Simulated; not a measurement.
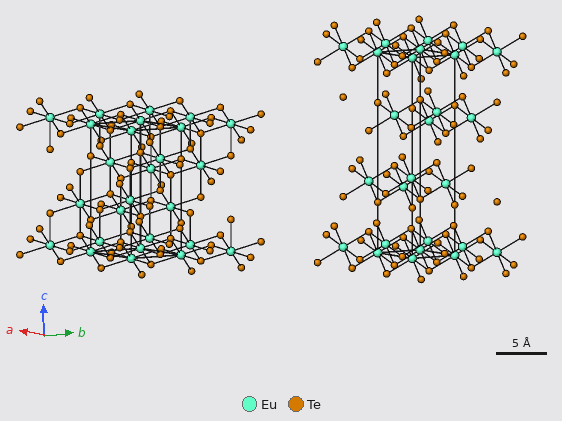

Two geometries of solid EuTe$_{2}$ (built on the CdCl2 type), drawn at one scale. One is the start of a relaxation, the other its converged end. A ball-and-stick model of the conventional cell (3 times the calculation's cell), repeated 2 × 2 × 1 with one cell outlined, seen from a free direction. Lengths and directions refer to the drawn axes.

All numbers below come from DFT PBE, scalar-relativistic, plane waves, PAW. (plane-wave cutoff 420 eV; k-point mesh 10 × 10 × 10; occupations gaussian; smearing width 0.05 eV; collinear spin; cell and atoms relaxed; force threshold 0.01 eV/Å; at most 60 steps)

> Which of the two is the end point?

The left one is the relaxed one. Over 13 accepted moves (16 points after the start) the energy falls by 161 meV per atom. Largest force component: 0.11 eV/Å at the start, 0.0011 eV/Å at the end. The pressure goes from 0.13 to 0.01 GPa. The line search rejected the trial step at point 13 of the run. At 2 points the geometry stayed and the basis and grid were re-selected for the new cell (energy shift of 5.3 meV per atom at most each time). The largest moves relative to the cell, 0.028 Å, are those of Te atoms. Eu stays in place. The volume changes by −12.1 %, with a = b 4.550 → 5.348 Å (+17.6 %), c 20.633 → 13.128 Å (−36.4 %). Near-neighbour distances that change, for instance: Eu–Te 5.199 → 3.280 Å, Eu–Te 3.117 → 3.277 Å. New bonds form, among them: Eu–Te (5.20 → 3.28 Å). Bond angles that change, for instance: Te–Eu–Te 93.7° → 109.4°, Eu–Te–Eu 93.7° → 109.4°, Te–Eu–Te 86.3° → 70.6°. The space group stays R-3m (No. 166).

Limits of the set-up: 4f states are treated without a Hubbard U.

The PBE cell relaxation behind this (3 atoms in its input) needed 11 min of wall time on 2 threads of Arm Neoverse V2, with a peak memory of 0.89 GiB. The command was `dft run input.yaml --threads 2 --pin off --max-ram 2662MiB --backend cpu --events-out ev --progress --plain --runs-dir out`. The host was shared, and the program was a development build.
